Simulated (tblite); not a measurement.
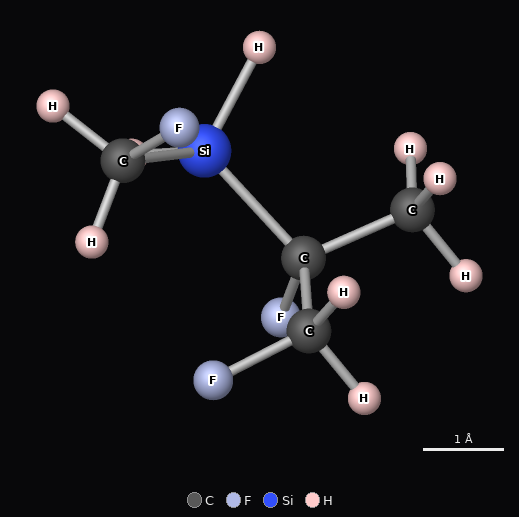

Fig. 1: The starting structure (ball-and-stick view, seen at a tilt). Bond lengths as drawn: C–C 1.50 to 1.51 Å, C–F 1.38 to 1.41 Å, C–H 1.08 to 1.13 Å, C–Si 1.84 to 1.87 Å and H–Si 1.47 Å.

# C$_{4}$H$_{9}$F$_{3}$Si: geometry relaxation

- system: C$_{4}$H$_{9}$F$_{3}$Si
- method: GFN2-xTB geometry optimisation, gas phase (tblite 0.8.0)

It belongs to a series of runs on one base structure; here: constitutional isomer.

### Log
```
step      E/eV     max force
  0    -790.56936    2.406
  1    -790.74906    0.873
  2    -790.80661    0.677
  3    -790.84672    0.550
  4    -790.87935    0.406
  5    -790.89227    0.265
  6    -790.90067    0.198
  7    -790.90765    0.191
  8    -790.91427    0.208
  9    -790.91939    0.189
 10    -790.92290    0.123
 11    -790.92538    0.123
 12    -790.92732    0.107
 13    -790.92889    0.096
 14    -790.93034    0.097
 15    -790.93188    0.128
 16    -790.93342    0.101
 17    -790.93471    0.079
 18    -790.93572    0.068
 19    -790.93668    0.104
 20    -790.93768    0.100
 21    -790.93855    0.065
 22    -790.93920    0.064
 23    -790.93978    0.065
 24    -790.94041    0.082
 25    -790.94108    0.065
 26    -790.94172    0.058
 27    -790.94232    0.063
 28    -790.94294    0.058
 29    -790.94355    0.060
 30    -790.94412    0.060
 31    -790.94466    0.061
 32    -790.94527    0.077
 33    -790.94605    0.117
 34    -790.94698    0.120
 35    -790.94787    0.076
 36    -790.94859    0.059
 37    -790.94931    0.075
 38    -790.95032    0.134
 39    -790.95181    0.168
 40    -790.95360    0.144
 41    -790.95521    0.112
 42    -790.95641    0.104
 43    -790.95745    0.083
 44    -790.95855    0.095
 45    -790.95935    0.106
 46    -790.95977    0.104
 47    -790.96054    0.064
 48    -790.96119    0.069
 49    -790.96297    0.085
 50    -790.96495    0.115
 51    -790.96705    0.140
 52    -790.96859    0.111
 53    -790.97040    0.082
 54    -790.97205    0.079
 55    -790.97349    0.086
 56    -790.97509    0.097
 57    -790.97671    0.094
 58    -790.97860    0.126
 59    -790.98038    0.116
 60    -790.98224    0.121
 61    -790.98381    0.096
 62    -790.98636    0.122
 63    -790.98887    0.122
 64    -790.99118    0.115
 65    -790.99308    0.118
 66    -790.99553    0.142
 67    -790.99920    0.216
 68    -791.00515    0.213
 69    -791.01088    0.172
 70    -791.01486    0.171
 71    -791.01804    0.180
 72    -791.02254    0.179
 73    -791.02832    0.180
 74    -791.03164    0.157
 75    -791.03472    0.126
 76    -791.03795    0.124
 77    -791.04094    0.101
 78    -791.04364    0.126
 79    -791.04634    0.139
 80    -791.04906    0.139
 81    -791.05205    0.121
 82    -791.05330    0.074
 83    -791.05425    0.066
 84    -791.05488    0.054
 85    -791.05550    0.053
 86    -791.05602    0.047
 87    -791.05645    0.040
 88    -791.05678    0.045
 89    -791.05708    0.045
 90    -791.05746    0.047
 91    -791.05806    0.082
 92    -791.05895    0.099
 93    -791.05999    0.091
 94    -791.06079    0.049
 95    -791.06121    0.050
 96    -791.06149    0.053
 97    -791.06183    0.048
 98    -791.06225    0.047
 99    -791.06267    0.043
100    -791.06296    0.031
101    -791.06308    0.024
102    -791.06315    0.018
103    -791.06323    0.022
104    -791.06330    0.020
105    -791.06336    0.017
106    -791.06342    0.018
107    -791.06349    0.024
108    -791.06361    0.033
109    -791.06374    0.029
110    -791.06387    0.026
111    -791.06397    0.028
112    -791.06406    0.025
113    -791.06418    0.026
114    -791.06432    0.029
115    -791.06447    0.034
116    -791.06458    0.032
117    -791.06467    0.025
118    -791.06475    0.028
119    -791.06486    0.033
120    -791.06502    0.038
121    -791.06519    0.030
122    -791.06532    0.023
123    -791.06538    0.020
124    -791.06543    0.021
125    -791.06548    0.023
126    -791.06554    0.019
127    -791.06560    0.016
128    -791.06563    0.015
129    -791.06564    0.012
130    -791.06565    0.009
```

### Trajectory as extended XYZ (Å, eV, eV/Å), 6 of the 131 frames kept, from step=0 to step=130
```
17
Properties=species:S:1:pos:R:3:forces:R:3 step=0 energy=-790.56936
C    -1.7756    0.8048    0.3834   -1.0790   0.0350   0.0300
C    -0.7814   -0.3274    0.2667   -0.8780  -0.0310   0.0420
F    -1.2937   -1.3941    1.0260    0.0810  -0.0120  -0.2110
C    -0.7039   -0.7293   -1.1741   -1.8070  -1.5110  -0.4910
F     0.1770   -1.7684   -1.4003   -0.0450   0.6350  -0.0650
Si    0.8307    0.2009    0.9880    1.1500   0.6350   1.7040
C     2.2683    0.0003   -0.1844    1.2870  -0.3200   0.1020
F     2.2832    0.9984   -1.1457    0.0410  -0.4140   0.1010
H    -1.5233    1.5629   -0.3762   -0.2820  -0.1290   0.6530
H    -1.7891    1.2111    1.4190   -0.0080  -0.1410  -0.8930
H    -2.7831    0.3729    0.1658    0.5590   0.5850   0.1300
H    -1.7196   -1.1520   -1.4505    0.7540   0.2220   0.0290
H    -0.5372    0.1226   -1.8220    0.6190  -0.0260  -0.1520
H     1.1066   -0.6107    2.1767   -0.0450  -0.0370  -0.0350
H     0.7559    1.6246    1.3582   -0.0240  -0.0660  -0.0750
H     2.2668   -0.9977   -0.6568    0.1970   0.5640  -0.1830
H     3.2114    0.0932    0.4164   -0.5210   0.0110  -0.6850
17
Properties=species:S:1:pos:R:3:forces:R:3 step=26 energy=-790.94172
C    -1.8617    0.8290    0.3792   -0.0170   0.0180  -0.0070
C    -0.8251   -0.2820    0.2651   -0.0210   0.0080   0.0130
F    -1.3136   -1.3511    1.0349    0.0070  -0.0140   0.0190
C    -0.7589   -0.7758   -1.1749   -0.0120  -0.0040   0.0040
F     0.1765   -1.7698   -1.3186    0.0090   0.0040   0.0080
Si    0.8940    0.1824    1.0453    0.0000   0.0100   0.0070
C     2.3557   -0.0125   -0.1833   -0.0280   0.0020   0.0470
F     2.2581    0.9719   -1.1525    0.0090  -0.0420   0.0210
H    -1.6027    1.6660   -0.2615    0.0570   0.0030  -0.0060
H    -1.9217    1.1766    1.4074    0.0160  -0.0150   0.0040
H    -2.8428    0.4538    0.0917   -0.0030  -0.0030  -0.0290
H    -1.7171   -1.2039   -1.4861   -0.0230  -0.0070  -0.0120
H    -0.4664    0.0389   -1.8434    0.0050  -0.0010   0.0050
H     1.0847   -0.6985    2.1966    0.0180   0.0190  -0.0470
H     0.8325    1.6125    1.3740   -0.0110  -0.0420   0.0140
H     2.3911   -0.9689   -0.7089   -0.0080   0.0450   0.0140
H     3.3104    0.1436    0.3250    0.0020   0.0180  -0.0550
17
Properties=species:S:1:pos:R:3:forces:R:3 step=52 energy=-790.96859
C    -1.7727    0.9092    0.3037   -0.0410   0.0510  -0.0130
C    -0.8333   -0.2923    0.2936   -0.0440   0.0590   0.0220
F    -1.4226   -1.2689    1.1161   -0.0390   0.0020  -0.0410
C    -0.7590   -0.8763   -1.1105   -0.0090   0.0340   0.0390
F     0.1869   -1.8706   -1.1800   -0.0770   0.0010  -0.0320
Si    0.8935    0.0894    1.0926    0.0380   0.0010   0.0220
C     2.2776    0.0872   -0.2319    0.0390   0.0160  -0.0310
F     1.9641    0.9723   -1.2487   -0.0110   0.0260   0.0180
H    -1.2843    1.7956   -0.0918    0.0680  -0.0490  -0.0110
H    -2.0787    1.1036    1.3287    0.0220   0.0340   0.0090
H    -2.6670    0.7193   -0.2884   -0.0080  -0.0730   0.0190
H    -1.7227   -1.3143   -1.3969    0.0890  -0.0670  -0.0010
H    -0.4670   -0.1013   -1.8260    0.0180  -0.0240   0.0230
H     1.2205   -0.9217    2.0915   -0.0440  -0.0490  -0.0090
H     0.7942    1.4405    1.6543    0.0080   0.0070   0.0020
H     2.4370   -0.8832   -0.7059   -0.0290   0.0010   0.0000
H     3.2266    0.4236    0.1897    0.0200   0.0310  -0.0150
17
Properties=species:S:1:pos:R:3:forces:R:3 step=78 energy=-791.04364
C    -1.5699    1.0370    0.1397   -0.0090   0.0700   0.0290
C    -0.8567   -0.2926    0.3420    0.0550   0.0460  -0.0470
F    -1.6414   -1.0657    1.2150   -0.0350   0.0270  -0.1070
C    -0.7347   -1.0409   -0.9786   -0.0040  -0.0400  -0.0160
F     0.2477   -2.0066   -0.8895   -0.0480  -0.0100   0.0070
Si    0.8841   -0.1391    1.1636   -0.0150   0.0020   0.0800
C     2.0894    0.3080   -0.2622    0.0020   0.0480   0.0350
F     1.4910    1.2409   -1.0936    0.0400   0.0520  -0.0140
H    -0.9344    1.7251   -0.4151   -0.0630  -0.1060  -0.0270
H    -1.7997    1.4919    1.1025    0.0210  -0.1040  -0.0110
H    -2.5048    0.8854   -0.3976    0.0050   0.0410  -0.0260
H    -1.6571   -1.5549   -1.2578   -0.0730  -0.0250   0.0570
H    -0.4280   -0.3600   -1.7778   -0.0220   0.0120   0.0550
H     1.2564   -1.4116    1.7678    0.0340  -0.0010  -0.0120
H     0.7871    0.9664    2.1244    0.0520  -0.0290  -0.0330
H     2.3580   -0.5374   -0.8965   -0.0260  -0.0440   0.0100
H     3.0062    0.7662    0.1039    0.0870   0.0620   0.0210
17
Properties=species:S:1:pos:R:3:forces:R:3 step=104 energy=-791.06330
C    -1.5395    1.0419    0.0879   -0.0060   0.0020  -0.0070
C    -0.8548   -0.2958    0.3244    0.0150  -0.0020   0.0040
F    -1.6563   -1.0112    1.2315   -0.0110   0.0020   0.0040
C    -0.8002   -1.1030   -0.9643    0.0090  -0.0020   0.0060
F     0.1613   -2.0867   -0.8782    0.0100   0.0100   0.0010
Si    0.8923   -0.1662    1.1463   -0.0020  -0.0040   0.0060
C     2.1184    0.3958   -0.2214   -0.0060  -0.0080  -0.0040
F     1.5597    1.4072   -0.9846    0.0060   0.0090   0.0110
H    -0.9226    1.6733   -0.5436    0.0140   0.0010  -0.0020
H    -1.6997    1.5425    1.0395   -0.0040  -0.0050   0.0010
H    -2.5059    0.8929   -0.3911   -0.0180   0.0080  -0.0010
H    -1.7523   -1.6023   -1.1657   -0.0040  -0.0130   0.0020
H    -0.5168   -0.4624   -1.8032   -0.0080   0.0070  -0.0020
H     1.3004   -1.4705    1.6540    0.0030   0.0060  -0.0040
H     0.7953    0.8643    2.1832   -0.0010   0.0000  -0.0050
H     2.3699   -0.4072   -0.9171    0.0060  -0.0070  -0.0070
H     3.0440    0.7994    0.1924   -0.0020  -0.0040  -0.0020
17
Properties=species:S:1:pos:R:3:forces:R:3 step=130 energy=-791.06565
C    -1.5300    1.0480    0.0696   -0.0030   0.0020  -0.0020
C    -0.8613   -0.2956    0.3193    0.0050  -0.0010   0.0010
F    -1.6689   -0.9890    1.2389    0.0010  -0.0020   0.0020
C    -0.8163   -1.1248   -0.9563    0.0030   0.0000   0.0020
F     0.2126   -2.0415   -0.9007   -0.0010  -0.0030   0.0020
Si    0.8879   -0.1716    1.1392    0.0010  -0.0040  -0.0010
C     2.1236    0.4043   -0.2128   -0.0020   0.0010  -0.0020
F     1.6070    1.4853   -0.9066    0.0020   0.0030   0.0040
H    -0.9003    1.6673   -0.5618    0.0000   0.0020   0.0000
H    -1.6861    1.5554    1.0185   -0.0060   0.0010  -0.0060
H    -2.4976    0.9112   -0.4115    0.0000  -0.0020   0.0000
H    -1.7409   -1.6920   -1.0978   -0.0020   0.0010  -0.0010
H    -0.6191   -0.4890   -1.8231    0.0010   0.0050   0.0010
H     1.2951   -1.4799    1.6366    0.0020  -0.0010   0.0020
H     0.7849    0.8518    2.1822    0.0030   0.0000   0.0000
H     2.3316   -0.3668   -0.9575   -0.0020   0.0010   0.0010
H     3.0707    0.7389    0.2139   -0.0020  -0.0040  -0.0020
```

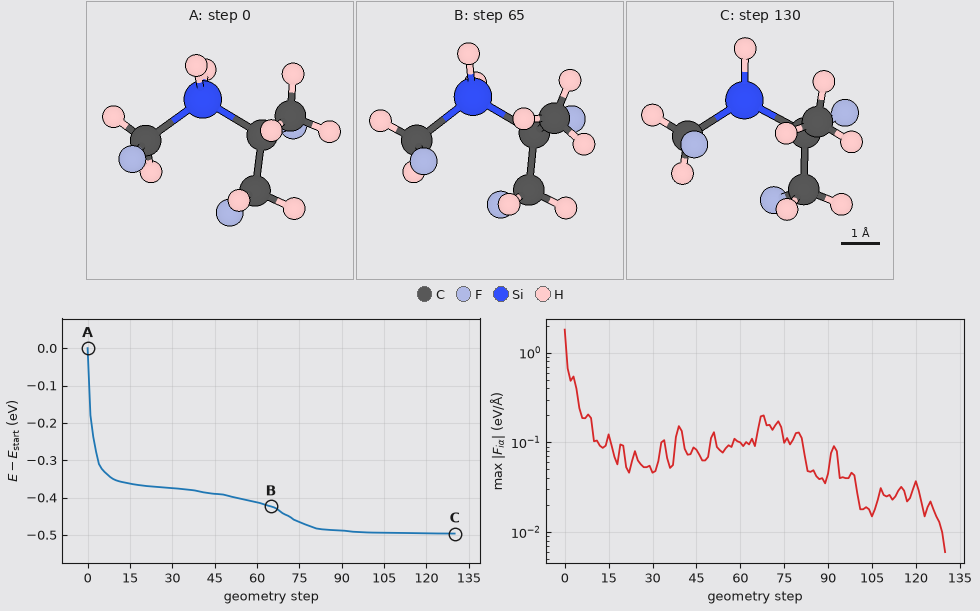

Fig. 2: Frames of the relaxation (ball-and-stick view, seen at a tilt) above the curves, on which the letters mark them (steps are counted from 0).

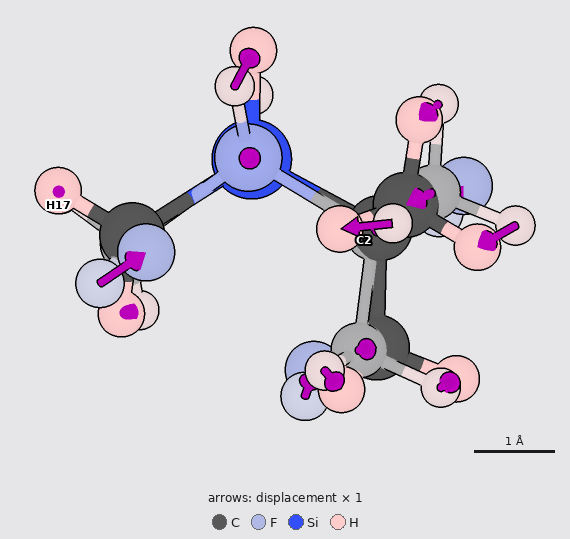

Fig. 3: Start (faint) and end (solid) with the displacements as pink arrows, at true length (ball-and-stick view, seen at a tilt). The two geometries are laid on each other by the best rigid fit. H15 moves most after the best rigid fit: 1.16 Å. Largest moves by element: H 1.16 Å, F 0.86 Å, C 0.47 Å, Si 0.43 Å. Among the contacts that change: C2–Si6 1.843 → 1.936 Å, Si6–C7 1.866 → 1.920 Å, C4–H12 1.134 → 1.094 Å, C1–H11 1.118 → 1.089 Å. Among the angles that change: F5–C4–H13 113.3° → 106.5°, C2–Si6–C7 113.4° → 107.6°, C1–C2–Si6 109.3° → 114.2°. After 130 geometry steps the energy has fallen by 0.496 eV. The largest force component goes from 1.8 to 0.006 eV/Å. (Atoms are counted from 1 in the order of the input.)

This output came from the following input.

### Input file
```
{"job": {"kind": "relax", "xc": "GFN2-xTB", "basis": "xTB"}, "charge": 0, "multiplicity": 1}
C     -1.775600     0.804800     0.383400
C     -0.781400    -0.327400     0.266700
F     -1.293700    -1.394100     1.026000
C     -0.703900    -0.729300    -1.174100
F      0.177000    -1.768400    -1.400300
Si     0.830700     0.200900     0.988000
C      2.268300     0.000300    -0.184400
F      2.283200     0.998400    -1.145700
H     -1.523300     1.562900    -0.376200
H     -1.789100     1.211100     1.419000
H     -2.783100     0.372900     0.165800
H     -1.719600    -1.152000    -1.450500
H     -0.537200     0.122600    -1.822000
H      1.106600    -0.610700     2.176700
H      0.755900     1.624600     1.358200
H      2.266800    -0.997700    -0.656800
H      3.211400     0.093200     0.416400
```

The first line tells a small driver script what to run in tblite; the rest is the geometry in Å.

Launched with:
```bash
OMP_NUM_THREADS=1 python <driver script> task.json out
```

### Key numbers

```json
{"quantity": "outcome", "value": "converged"}
{"quantity": "total energy", "value": "−791.0657 eV"}
{"quantity": "hardware", "value": "1 CPU thread, shared host"}
{"quantity": "wall time", "value": "2 s"}
{"quantity": "peak memory", "value": "0.18 GiB"}
```

Hardware: one thread of Intel Xeon at 2.7 GHz. The machine was shared with other jobs.
